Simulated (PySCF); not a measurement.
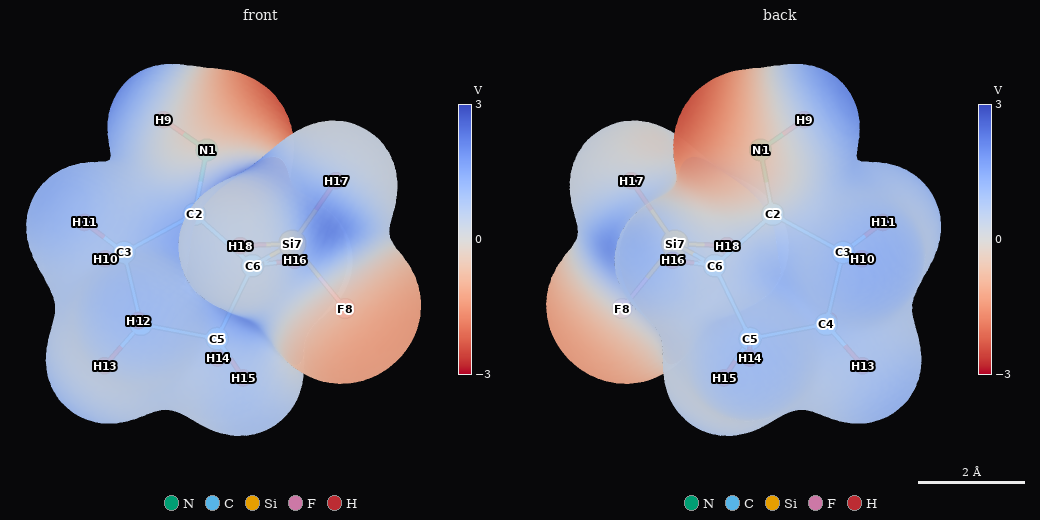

Figure. C₅H₁₀FNSi. The electrostatic potential painted on the density surface at 0.004 e/bohr³, seen from the front and from behind; the colour scale runs from red (negative) to blue (positive).

Geometry: GFN2-xTB.

Level of theory: PBE0/pcSseg-1, SCF density, gas phase, non-relativistic (PySCF 2.14.0).

```xyz
18

N    -1.2021    2.0449    0.0634
C    -0.8356    0.8509   -0.0905
C    -1.6077   -0.4215    0.1758
C    -0.5588   -1.5296    0.1136
C     0.4676   -0.9975   -0.8857
C     0.5321    0.5033   -0.5806
Si    1.8104    0.9692    0.7597
F     3.2150    0.3465    0.2595
H    -2.1496    2.1645    0.4154
H    -2.3490   -0.5441   -0.6195
H    -2.1422   -0.3805    1.1260
H    -0.0926   -1.6557    1.0925
H    -0.9773   -2.4882   -0.1919
H     0.1057   -1.1540   -1.9051
H     1.4342   -1.4911   -0.7912
H     0.7631    1.0900   -1.4725
H     2.0144    2.4011    0.8508
H     1.5635    0.2979    2.0286
```

Question: Where is the surface potential most negative and most positive?

Answer: The most negative region (about −2.2 V) lies over N1, the most positive (about +2.0 V) over Si7. N1 is a likely acceptor of a hydrogen bond.

Question: What dipole moment does the calculation give?

Answer: Its dipole moment is 2.91 D.

Cost: the PBE0/pcSseg-1 NMR shielding run behind this (18 atoms in its input) took 77 s of wall time on one thread of Arm Neoverse N1, with a peak memory of 0.86 GiB. The host was shared with other jobs.
